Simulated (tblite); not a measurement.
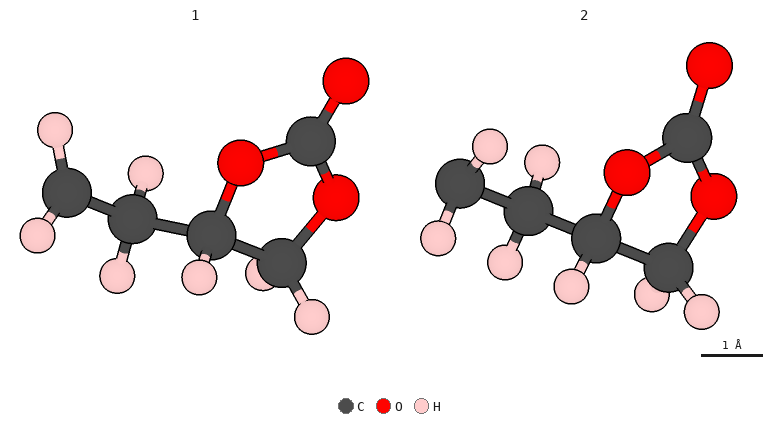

Two geometries of C₅H₇O₃ (multiplicity 2), drawn at one scale. One is the start of a relaxation, the other its converged end. Style: ball-and-stick. Shown at a tilt.

Level of theory: tblite, GFN2-xTB geometry optimisation, gas phase. 

**Which one is relaxed?**

Structure 1 is the relaxed one. An H atom moves most after the best rigid fit: 0.99 Å. By element the largest moves are H 0.99 Å, O 0.55 Å, C 0.25 Å. Some distances before and after: C–O 1.264 → 1.185 Å, C–C 1.534 → 1.470 Å, C–O 1.405 → 1.342 Å, C–H 1.130 → 1.071 Å. Bond angles that change, for instance: C–C–H 105.5° → 120.7°, H–C–H 105.1° → 118.7°, C–C–H 106.2° → 119.7°. After 91 geometry steps the energy has fallen by 114.4 kJ/mol.

The GFN2-xTB geometry optimisation behind this (15 atoms in its input) needed 0.39 s of wall time on one thread of Arm Neoverse V2, with a peak memory of 0.18 GiB. The host was shared with other jobs.
